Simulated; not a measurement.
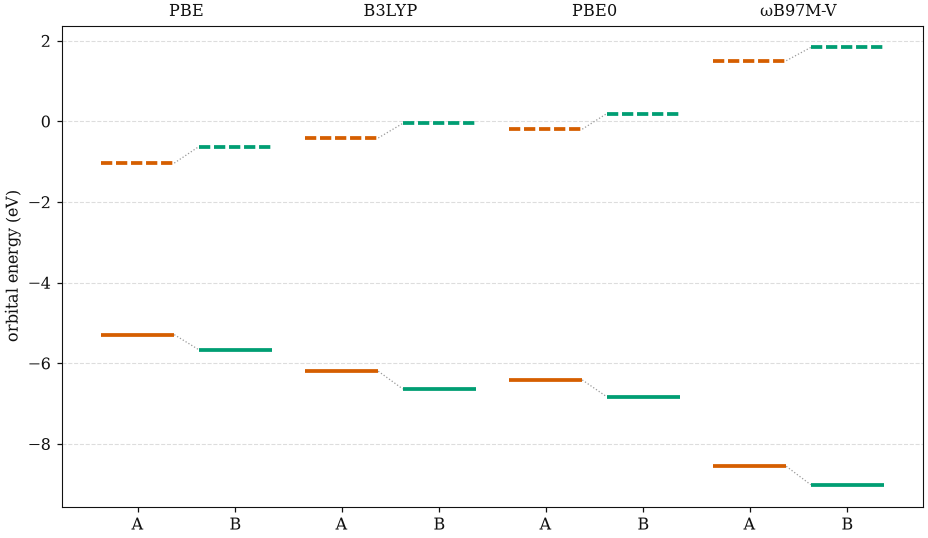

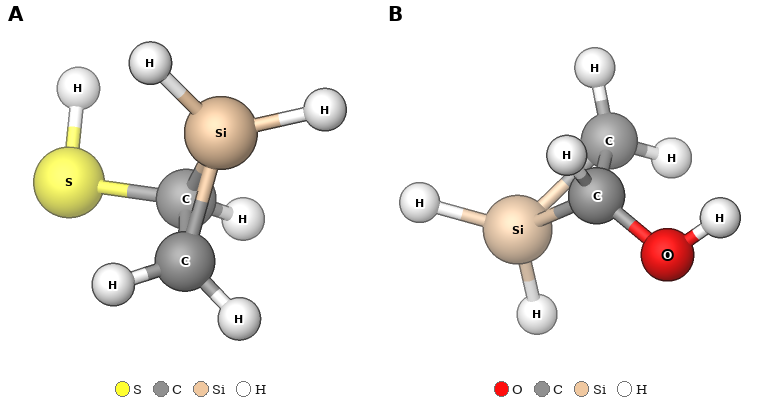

One change: A, C₂H₆SSi (SMILES S[C@@H]1C[SiH2]1), becomes B, C₂H₆OSi (SMILES O[C@H]1C[SiH2]1). SH on C is replaced by OH. HOMO (solid) and LUMO (dashed) computed in def2-TZVPP at PBE0-D4/def2-TZVP geometries, both minima by their frequencies, gas phase. Empty levels above zero depend strongly on the basis.

What does the change do to HOMO and LUMO?

PBE: the HOMO falls by 0.37 eV, the LUMO rises by 0.41 eV, and the separation goes from 4.25 to 5.04 eV. B3LYP: the HOMO falls by 0.44 eV, the LUMO rises by 0.36 eV, and the separation goes from 5.78 to 6.59 eV. PBE0: the HOMO falls by 0.42 eV, the LUMO rises by 0.39 eV, and the separation goes from 6.22 to 7.02 eV. ωB97M-V: the HOMO falls by 0.46 eV, the LUMO rises by 0.33 eV, and the separation goes from 10.06 to 10.85 eV.

Do the functionals agree on the effect?

They agree on the direction for both levels; the HOMO shift lies between −0.46 and −0.37 eV and the LUMO shift between 0.33 and 0.41 eV, while the separations themselves differ by up to 5.8 eV between functionals.
